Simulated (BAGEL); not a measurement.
**BH3Se (SMILES B[SeH]) at B3LYP/6-31G(d) (density fitting with qzvpp-jkfit, spherical functions)**

Aim: the energy change on altering one bond length of BH3Se at B3LYP/6-31G* (density fitting with qzvpp-jkfit, spherical functions), from 2 runs. 

Program for the calculation: BAGEL 1.2.2.

3 further runs of the same task are left out: 1 that didn't finish, 2 set aside as unsound or not needed.

## Step 1: Starting point

BH3Se has 5 atoms, charge 0, and is taken as a singlet. SMILES: `B[SeH]`. The shape is that of a PBE0-D4/def2-TZVP optimisation.

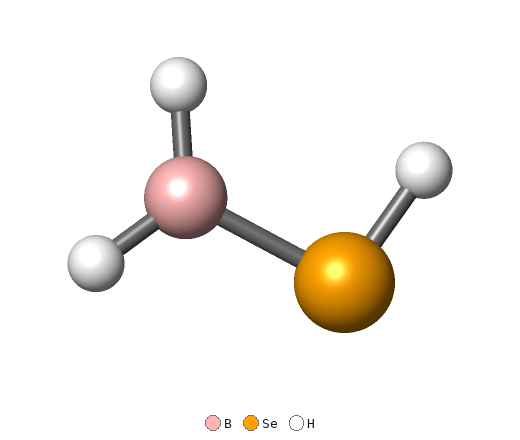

Viewed from a chosen angle; boron pink, selenium orange, hydrogen white.

## Step 2: A single-point energy at B3LYP/6-31G(d) (density fitting with qzvpp-jkfit, spherical functions)

File input.json:

```json
{ "bagel": [

{
  "title": "molecule",
  "basis": "6-31gs.json",
  "df_basis": "qzvpp-jkfit",
  "angstrom": true,
  "geometry": [
    { "atom": "B", "xyz": [   -0.114800,   -0.638000,    0.043400 ] },
    { "atom": "Se", "xyz": [    1.035300,    0.860500,   -0.146800 ] },
    { "atom": "H", "xyz": [   -1.293000,   -0.499900,    0.125400 ] },
    { "atom": "H", "xyz": [    0.421600,   -1.700900,    0.073400 ] },
    { "atom": "H", "xyz": [    0.000800,    1.904800,   -0.136900 ] }
  ]
},
{ "title": "ks", "xc_func": "b3lyp" },
{ "title": "print", "file": "orbitals.molden", "orbitals": true }

]}
```

The basis set 6-31G* is read from a file made from the Basis Set Exchange's data (not shown).

Command:

```bash
$ BAGEL_NUM_THREADS=1 BAGEL input.json > input.out
```

The log of the run:

```text
* using 1 threads per process

  ===============================================================
  ===============================================================

  *** Geometry ***

  { "atom" : "B", "xyz" : [     -0.216941,     -1.205645,      0.082014 ] },
  { "atom" : "Se", "xyz" : [      1.956433,      1.626109,     -0.277412 ] },
  { "atom" : "H", "xyz" : [     -2.443416,     -0.944674,      0.236972 ] },
  { "atom" : "H", "xyz" : [      0.796709,     -3.214235,      0.138706 ] },
  { "atom" : "H", "xyz" : [      0.001512,      3.599550,     -0.258704 ] },

  Number of auxiliary basis functions:      395

  Since a DF basis is specified, we compute 2- and 3-index integrals:
    o Being stored without compression. Storage requirement is 0.009 GB

  Number of basis functions:       52
  Number of electrons      :       42

    * METHOD: MOLECULE                             0.15

  *** Kohn-Sham DFT ***

    * Removing 7227 points whose weight is below 1.00e-10
    * Grid points: 67303

  === Nuclear Repulsion ===
    79.1441193830

       - DIIS with orbital gradients will be used.

  === KS iteration (b3lyp / 6-31gs.json) ===
      0      -2353.90940402          0.15411169           0.21
      1      -2132.21780587          0.58075056           0.19
      2      -2330.99749113          0.18949410           0.18
      3      -2276.68068321          0.55962299           0.18
      4      -2300.30135654          0.38436858           0.17
      5      -2315.55072820          0.41762038           0.18
      6      -2319.20443867          0.48271367           0.18
      7      -2397.66861048          0.47581168           0.18
      8      -2348.25793704          0.28557312           0.17
      9      -2424.68273622          0.11380902           0.17
     10      -2426.20988322          0.07369104           0.17
     11      -2427.82483395          0.03137082           0.18
     12      -2427.81026592          0.02144235           0.18
     13      -2427.93760859          0.00553357           0.18
     14      -2427.94738974          0.00164392           0.17
     15      -2427.94817775          0.00017096           0.24
     16      -2427.94818488          0.00003155           0.24
     17      -2427.94818508          0.00000945           0.24
     18      -2427.94818511          0.00000196           0.24
     19      -2427.94818511          0.00000095           0.19
     20      -2427.94818511          0.00000020           0.17
     21      -2427.94818511          0.00000010           0.17
     22      -2427.94818511          0.00000002           0.17
     23      -2427.94818511          0.00000001           0.17
    * SCF iteration converged.

    * Permanent dipole moment:
           (    0.193826,    -0.212707,    -0.000718) a.u.

    * METHOD: KS                                   4.75

    * METHOD: PRINT                                0.01

  ===============================================================
```

It took 5.1 s on 1 thread of Intel Xeon Platinum 8375C at 2.90GHz (Ice Lake), shared host; peak memory 0.21 GiB.

## Step 3: The distorted shape, same level

File job.json:

```json
{ "bagel" : [

{
  "title" : "molecule",
  "basis" : "6-31gs.json",
  "df_basis" : "qzvpp-jkfit",
  "angstrom" : "true",
  "geometry" : [
    { "atom" : "B", "xyz" : [    0.827786,   -0.748483,   -0.022202 ] },
    { "atom" : "Se", "xyz" : [    1.977886,    0.750017,   -0.212402 ] },
    { "atom" : "H", "xyz" : [   -1.293000,   -0.499900,    0.125400 ] },
    { "atom" : "H", "xyz" : [    1.364186,   -1.811383,    0.007798 ] },
    { "atom" : "H", "xyz" : [    0.943386,    1.794317,   -0.202502 ] }
  ]
},
{
  "title" : "ks",
  "xc_func" : "b3lyp",
  "charge" : 0
},
{
  "title" : "print",
  "file" : "orbitals.molden",
  "orbitals" : "true"
}

]}
```

The basis set 6-31G* is read from a file made from the Basis Set Exchange's data (not shown).

Command:

```bash
$ BAGEL_NUM_THREADS=1 BAGEL job.json > job.out
```

The log of the run:

```text
* using 1 threads per process

  ===============================================================
  ===============================================================

  *** Geometry ***

  { "atom" : "B", "xyz" : [      1.564289,     -1.414428,     -0.041956 ] },
  { "atom" : "Se", "xyz" : [      3.737663,      1.417327,     -0.401382 ] },
  { "atom" : "H", "xyz" : [     -2.443416,     -0.944674,      0.236972 ] },
  { "atom" : "H", "xyz" : [      2.577938,     -3.423018,      0.014736 ] },
  { "atom" : "H", "xyz" : [      1.782741,      3.390768,     -0.382673 ] },

  Number of auxiliary basis functions:      395

  Since a DF basis is specified, we compute 2- and 3-index integrals:
    o Being stored without compression. Storage requirement is 0.009 GB

  Number of basis functions:       52
  Number of electrons      :       42

    * METHOD: MOLECULE                             0.19

  *** Kohn-Sham DFT ***

    * Removing 6474 points whose weight is below 1.00e-10
    * Grid points: 68056

  === Nuclear Repulsion ===
    76.5284584585

       - DIIS with orbital gradients will be used.

  === KS iteration (b3lyp / 6-31gs.json) ===
      0      -2354.32605033          0.15441407           0.25
      1      -2143.94148268          0.57539401           0.23
      2      -2331.81808062          0.18899947           0.22
      3      -2285.52210870          0.55119434           0.22
      4      -2300.35744584          0.38646534           0.22
      5      -2321.19155314          0.45517755           0.22
      6      -2329.27094834          0.56545464           0.22
      7      -2398.71895507          0.46234728           0.22
      8      -2349.78396419          0.28775200           0.22
      9      -2424.95555226          0.10190931           0.22
     10      -2424.17256312          0.09509315           0.19
     11      -2427.62339514          0.03900563           0.18
     12      -2427.59874379          0.02943406           0.18
     13      -2427.77884899          0.01072848           0.19
     14      -2427.82139704          0.00572229           0.19
     15      -2427.83116218          0.00100633           0.19
     16      -2427.83148217          0.00024483           0.18
     17      -2427.83149544          0.00006814           0.18
     18      -2427.83149628          0.00002011           0.18
     19      -2427.83149633          0.00000729           0.18
     20      -2427.83149635          0.00000175           0.18
     21      -2427.83149635          0.00000035           0.18
     22      -2427.83149635          0.00000015           0.18
     23      -2427.83149635          0.00000008           0.18
     24      -2427.83149635          0.00000001           0.18
     25      -2427.83149635          0.00000001           0.17
    * SCF iteration converged.

    * Permanent dipole moment:
           (   -0.439837,    -0.323342,     0.055866) a.u.

    * METHOD: KS                                   5.39

    * METHOD: PRINT                                0.01

  ===============================================================
```

Run time: 6 s. Hardware: 1 thread of Intel Xeon Platinum 8375C at 2.90GHz (Ice Lake), shared host; peak memory 0.22 GiB.

## Step 4: Summary of results

At B3LYP/6-31G* (density fitting with qzvpp-jkfit, spherical functions):

```
                                                         quantity           value
                                        first shape: total energy  -2427.94819 Eh
                                       first shape: dipole moment          0.73 D
                                         first shape: HOMO energy        -7.53 eV
                                         first shape: LUMO energy        -1.30 eV
                                       first shape: HOMO–LUMO gap         6.24 eV
                                    distorted shape: total energy  -2427.83150 Eh
                                   distorted shape: dipole moment          1.39 D
                                     distorted shape: HOMO energy        -7.05 eV
                                     distorted shape: LUMO energy        -1.66 eV
                                   distorted shape: HOMO–LUMO gap         5.39 eV
energy change with the B1–H3 bond stretched from 1.189 to 2.140 Å        3.175 eV
```

In words: With the B1–H3 bond stretched from 1.189 to 2.140 Å the energy rises by 3.18 eV (306 kJ/mol). The first shape isn't relaxed at this level, so the change isn't measured from a minimum.
